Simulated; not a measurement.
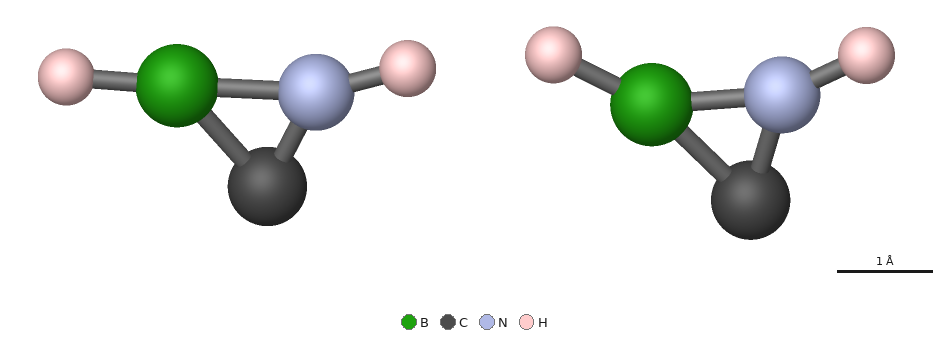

Two geometries of CH2BN, drawn at one scale. One is the start of a relaxation, the other its converged end. A ball-and-stick model, seen at a tilt.

Theory: RKS PBE0-D4/def2-SVP. (no spin polarisation; force threshold 0.02 eV/Å; at most 50 steps)

### Which one is relaxed?

The right one is the relaxed one. The run was meant to prepare an end point of a later path (hydrogen shift) calculation, from a guessed geometry; whether the relaxed structure still is that end point isn't judged here. The atom that moves furthest after the best rigid fit is an H atom (0.31 Å). By element the largest moves are H 0.31 Å, B 0.23 Å, C 0.19 Å, N 0.09 Å. Some distances before and after: B–N 1.464 → 1.379 Å, C–N 1.276 → 1.341 Å, B–H 1.170 → 1.191 Å, H–N 1.015 → 1.023 Å. Bond angles that change, for instance: N–B–H 177.9° → 144.1°, C–B–H 131.9° → 161.8°, B–C–N 61.7° → 56.4°. After 6 geometry steps the energy has fallen by 63.4 kJ/mol. Largest force component: 3.2 eV/Å at the start, 0.0054 eV/Å at the end. Cost: 12 s on 1 thread of Intel(R) Xeon(R) Processor @ 2.70GHz, on a shared host, peak memory 0.13 GiB.
